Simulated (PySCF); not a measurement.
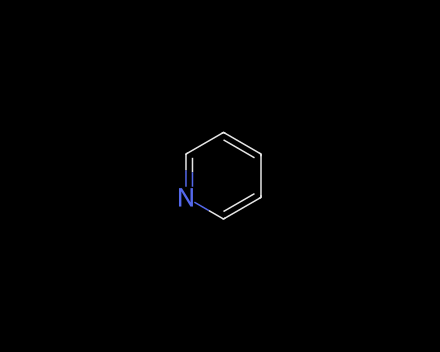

Structural formula above. The geometry was computed by an optimisation with PBE0-D3(BJ)/def2-SVP. No frequency run is at hand to confirm it as a minimum.

Describe the 3D structure.

It has 11 atoms: 5 carbon, 5 hydrogen and 1 nitrogen (C₅H₅N). SMILES: `c1ccncc1`. Independent rings (smallest set): 1 of 6 members, 1 of them aromatic. All atoms lie on one plane. Coordination: 5 C trigonal planar; 1 N bent.

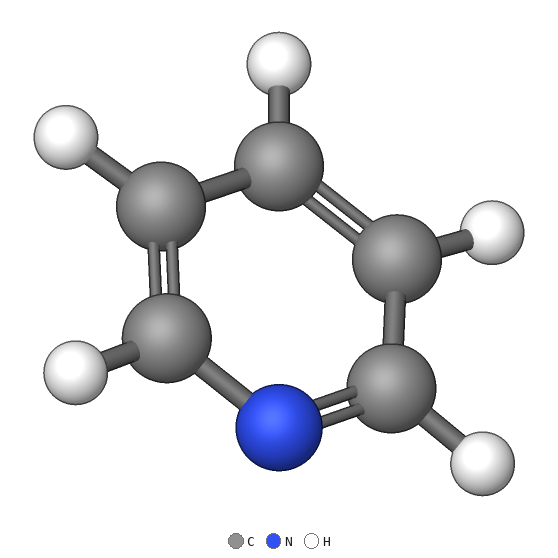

Cost: the PBE0-D3(BJ)/def2-SVP geometry optimisation behind this (11 atoms in its input) needed 31 s on one thread of Arm Neoverse V2, with a peak memory of 0.44 GiB. The host was shared, so the time is rough.
